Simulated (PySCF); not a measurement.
# Excited-state calculation, with input and output: C₅H₁₀O

The run: excited-state calculation of C₅H₁₀O. Method and program: TDDFT wB97X-D/def2-SVPD, vertical, IEF-PCM chloroform (non-equilibrium linear response), core orbitals frozen in the response (PySCF 2.14.0).

The geometry comes from this level: PBE0-D3(BJ)/def2-SVP.

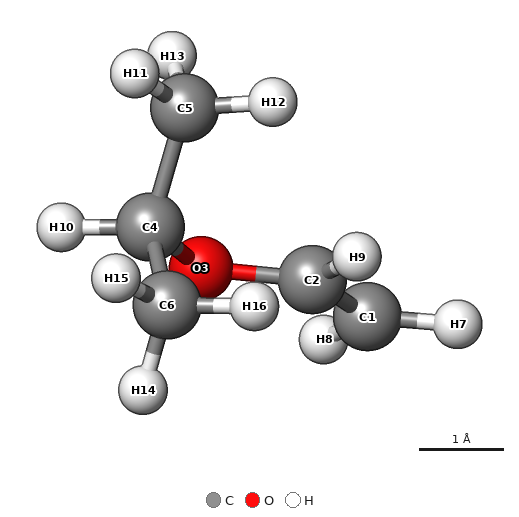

**Figure 1.** The structure as given in the input (ball-and-stick view, seen at a tilt; atoms are numbered from 1 in the order of the input). Bond lengths as drawn: C–C 1.33 to 1.52 Å, C–H 1.09 to 1.10 Å and C–O 1.35 to 1.42 Å.

**Input file**
```
{"job": {"xc": "wB97X-D", "basis": "def2-SVPD", "nstates": 8, "ntriplets": 0, "solvent": "chloroform", "kind": "uv"}, "charge": 0, "multiplicity": 1}
C      2.745637    -0.512653    -0.172515
C      1.535987     0.049053    -0.120349
O      0.618881    -0.106132    -1.092290
C     -0.638498     0.547156    -0.949822
C     -0.491474     2.060077    -0.964472
C     -1.415627     0.025604     0.248393
H      3.450299    -0.356231     0.644349
H      3.044057    -1.129059    -1.022893
H      1.240982     0.668105     0.736281
H     -1.174278     0.245100    -1.863294
H     -1.480360     2.539491    -1.011472
H      0.015732     2.431374    -0.060387
H      0.091244     2.378638    -1.840744
H     -1.469231    -1.072408     0.220927
H     -2.441132     0.423898     0.239344
H     -0.951748     0.324244     1.201343
```

The first line tells a small driver script what to run in PySCF; the rest is the geometry in Å.

Machine: 1 CPU thread, shared host.

Command:
```bash
OMP_NUM_THREADS=1 python <driver script> task.json out
```

**The program's output**
```
coarse grid: 12720 points
cycle   1  E = -271.3676321916  dE =  6.884e-01  |g| = 5.279e-01  |ddm| = 5.610e+00
cycle   2  E = -271.3755697501  dE = -7.938e-03  |g| = 5.391e-01  |ddm| = 1.407e+00
cycle   3  E = -271.4262471902  dE = -5.068e-02  |g| = 6.434e-02  |ddm| = 6.185e-01
cycle   4  E = -271.4269717227  dE = -7.245e-04  |g| = 2.816e-02  |ddm| = 1.244e-01
cycle   5  E = -271.4271606068  dE = -1.889e-04  |g| = 6.702e-03  |ddm| = 6.459e-02
cycle   6  E = -271.4271723008  dE = -1.169e-05  |g| = 1.722e-03  |ddm| = 1.663e-02
cycle   7  E = -271.4271732768  dE = -9.760e-07  |g| = 4.175e-04  |ddm| = 6.579e-03
final grid: 120968 points
cycle   8  E = -271.4757375235  dE = -8.824e-05  |g| = 3.066e-03  |ddm| = 1.679e-01
cycle   9  E = -271.4757397511  dE = -2.228e-06  |g| = 2.123e-03  |ddm| = 2.066e-02
cycle  10  E = -271.4757407039  dE = -9.528e-07  |g| = 6.694e-04  |ddm| = 4.315e-03
cycle  11  E = -271.4757407928  dE = -8.882e-08  |g| = 3.129e-04  |ddm| = 2.126e-03
cycle  12  E = -271.4757408138  dE = -2.102e-08  |g| = 3.290e-05  |ddm| = 5.151e-04
cycle  13  E = -271.4757408143  dE = -5.017e-10  |g| = 1.532e-05  |ddm| = 1.673e-04
```

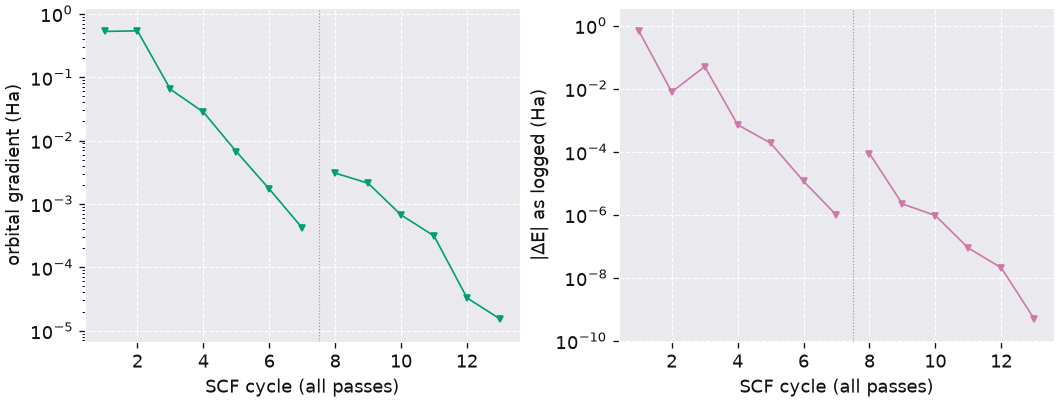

**Figure 2.** Convergence of the self-consistent field: orbital gradient and size of the energy change against the SCF cycle. The dotted line marks the change from a coarse to the final integration grid. The first 7 cycles use a coarse grid, the final grid takes over at cycle 8, and the field converges after 13 cycles in all.

```
converged SCF energy = -271.4757408143

Static polarisability (au): isotropic 84.435, principal 73.431 73.875 105.999

Singlet excitations
state   eV       nm        f      main configurations
  1   6.5751    188.6   0.51029   H->L+1 0.96
  2   6.7099    184.8   0.04803   H->L 0.65, H->L+2 0.19, H->L+3 0.09
  3   7.4170    167.2   0.00018   H->L+3 0.64, H->L+2 0.20, H->L+5 0.09
  4   7.6406    162.3   0.02468   H->L+2 0.52, H->L 0.21, H->L+3 0.13
  5   8.2119    151.0   0.00213   H->L+4 0.85
  6   8.2886    149.6   0.00060   H-1->L+1 0.77, H-3->L+1 0.09
  7   8.5144    145.6   0.00561   H->L+6 0.27, H->L+5 0.20, H->L+10 0.20
  8   8.6386    143.5   0.02462   H->L+8 0.35, H->L+7 0.17, H->L+10 0.15
```

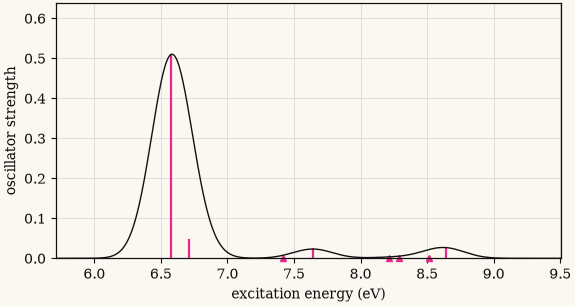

**Figure 3.** Computed excitations as sticks (degenerate states added up, dark ones marked on the axis), with a Gaussian envelope of 0.35 eV full width at half maximum, scaled to the tallest. Of the 8 states the lowest lies at 6.58 eV (f = 0.510); the strongest line is at 6.58 eV, or 189 nm (f = 0.510).

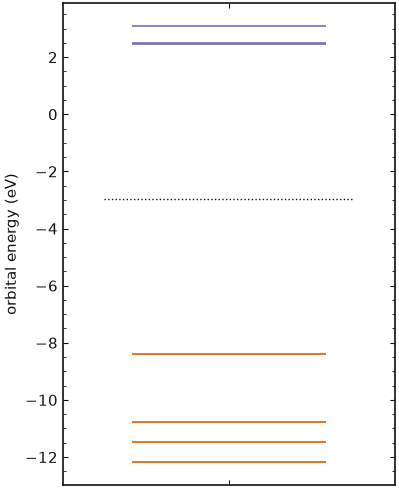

**Figure 4.** Orbital energies near the frontier; the dotted line parts filled from empty levels, and levels within 0.02 eV of each other stand side by side. Highest filled −8.38 eV, lowest empty 2.45 eV, 10.83 eV apart.

**Summary**

```tsv
quantity	value
outcome	converged
total energy	−271.475741 hartree
HOMO	−8.38 eV
LUMO	2.45 eV
dipole moment	2.57 D
mean polarisability	84.44 a.u.
lowest excitation	6.58 eV
wall time	23 s
peak memory	0.94 GiB
```

Hardware: one thread of Arm Neoverse V2. The machine was shared with other jobs.
